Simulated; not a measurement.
**H8N2OSi2 (SMILES N[SiH2]O[SiH2]N): density, localisation and related maps**

Input file:

```
crystal:
  periodic: [false, false, false]
  atoms:
    - {symbol: N, position_ang: [0.857079, 2.035970, -1.641435]}
    - {symbol: Si, position_ang: [-0.262627, 0.761396, -1.479156]}
    - {symbol: O, position_ang: [-0.155532, -0.061759, -0.071002]}
    - {symbol: Si, position_ang: [-0.608609, -1.269442, 0.933075]}
    - {symbol: N, position_ang: [0.301422, -1.374817, 2.370211]}
    - {symbol: H, position_ang: [0.737557, 2.899659, -1.138392]}
    - {symbol: H, position_ang: [1.828533, 1.853676, -1.832043]}
    - {symbol: H, position_ang: [-0.006727, -0.191256, -2.588195]}
    - {symbol: H, position_ang: [-1.619125, 1.357891, -1.559724]}
    - {symbol: H, position_ang: [-0.438608, -2.555161, 0.211239]}
    - {symbol: H, position_ang: [-2.020414, -1.033901, 1.325109]}
    - {symbol: H, position_ang: [0.168734, -0.715123, 3.118855]}
    - {symbol: H, position_ang: [1.238717, -1.741933, 2.366358]}
basis:
  gaussian: {orbitals: def2-TZVPP}
hamiltonian: {xc: pbe0, dispersion: d4}
output: {orbitals: {seedname: orbitals}}
```

Run with:

```sh
dft run in.yaml --threads 2 --pin off --events-out ev --progress --plain --max-ram 32768MiB --backend cpu
```

Geometry: PBE0-D4/def2-TZVP.

Computed with RKS PBE0-D4/def2-TZVPP.

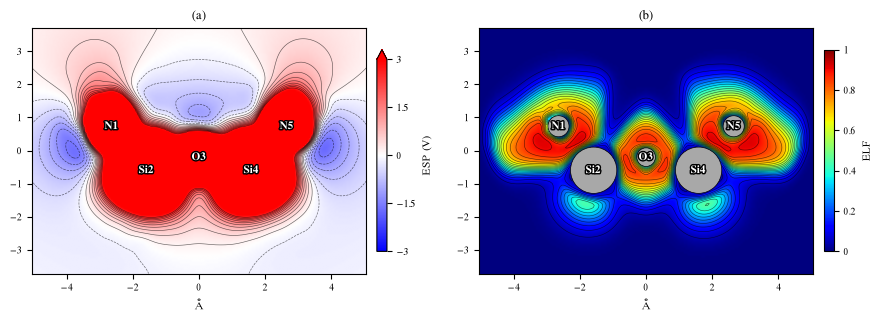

Figure 1. (a) molecular electrostatic potential; (b) ELF on the plane of atoms Si2, O3 and Si4. Grey discs cover the atomic cores in the ELF map.

Interpret the plot.

Answer.
- Atoms in the plane: N, Si and O.
- Si–O (1.63 Å): the ELF peaks at about 0.85 between the atoms: a shared but strongly polarised pair.
- Si–N (1.70 Å): the ELF peaks at about 0.90 between the atoms, as expected for a polar covalent bond.
- The ELF also peaks beside N5, N1 and O3, away from the bonds: lone-pair regions.
- In this plane, outside the dense part of the molecule, the potential is most negative (−1.7 V) near N1 and N5.

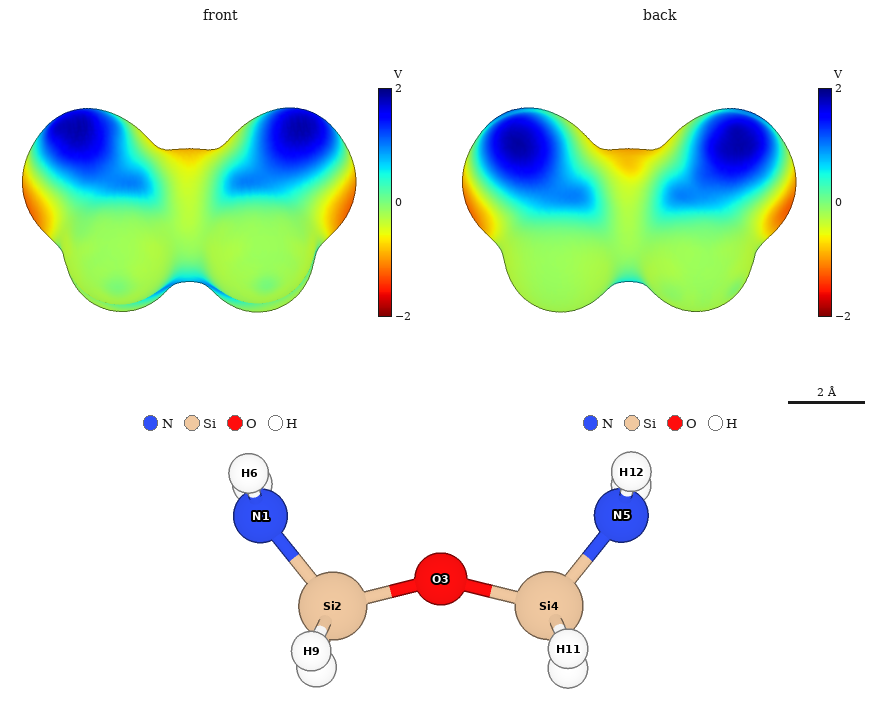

Figure 2. The electrostatic potential painted on the density surface at 0.002 e/bohr³, seen from the front and from behind; red is negative and blue positive. The bare structure is drawn below in the same view.

Which sites attract a positive test charge, and which a negative one?

Answer. A positive charge is drawn to the negative regions and a negative charge to the positive ones. The most negative region (about −1.2 V, or −28 kcal/mol for a unit charge) lies over N1 and N5, the most positive (about +1.8 V, or +42 kcal/mol for a unit charge) over H6, H7, H12 and H13.

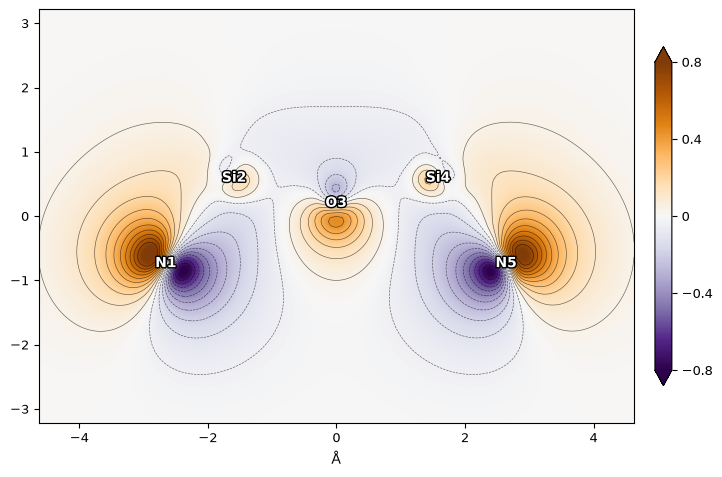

Figure 3. The HOMO−1 on the plane of atoms N1, Si2 and O3 (values in Å⁻³ᐟ²; the overall sign is arbitrary).

Where does this orbital lie, and at what energy?

Answer. It lies mainly on N1 (about 35 %) and N5 (about 35 %). Its energy is −7.83 eV.

Run time: the PBE0-D4/def2-TZVPP single point behind this (13 atoms in its input) needed 9.5 s of wall time on 2 threads (processor not recorded). The program was a development build.
